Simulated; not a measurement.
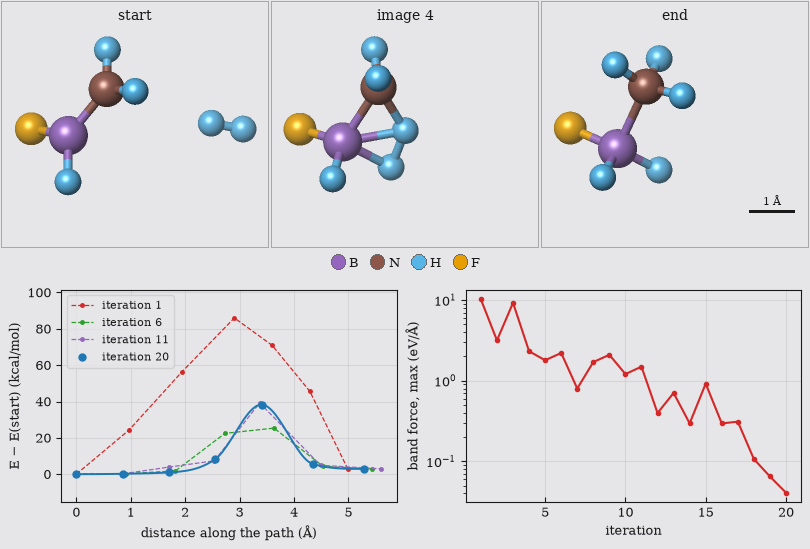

A search for the minimum-energy path of BNH₅F, made up of BNH3F and H2 by the nudged elastic band. Images are numbered from 0 (start) to 6 (end). The plot follows the band through its iterations. Style: ball-and-stick. Shown at a tilt.

The calculation used RKS PBE0-D4/def2-SVP. Settings: 5 movable images; climbing image; force threshold 0.05 eV/Å; iteration limit 60; starting path through a guess of the saddle point.

Did the band converge, and can the barrier be trusted?

Answer. The result is final at these settings. The band converged in 20 iterations. The largest component of the band force went from 10 to 0.041 eV/Å. The climbing image converged on the top of the path. Its vibrational analysis gives one imaginary mode (1359i cm⁻¹), as a transition state must have. The first iteration put the highest image at 86.0 kcal/mol. The energy climbs by 38.3 kcal/mol to image 4 and then falls by 35.3 kcal/mol, so the end point sits at +2.9 kcal/mol.

Limits of the set-up: the start holds two separate molecules, 2.7 Å apart at their closest, whose relative position is a soft coordinate.

Wall-clock times: PBE0-D4/def2-SVP vibrational analysis, 36 s; PBE0-D4/def2-SVP path search (8 atoms), 1.7 min. They ran on 2 threads of Arm Neoverse V1. Each time covers all that its run computed. The hosts were shared, so the times are rough. The program was a development build.
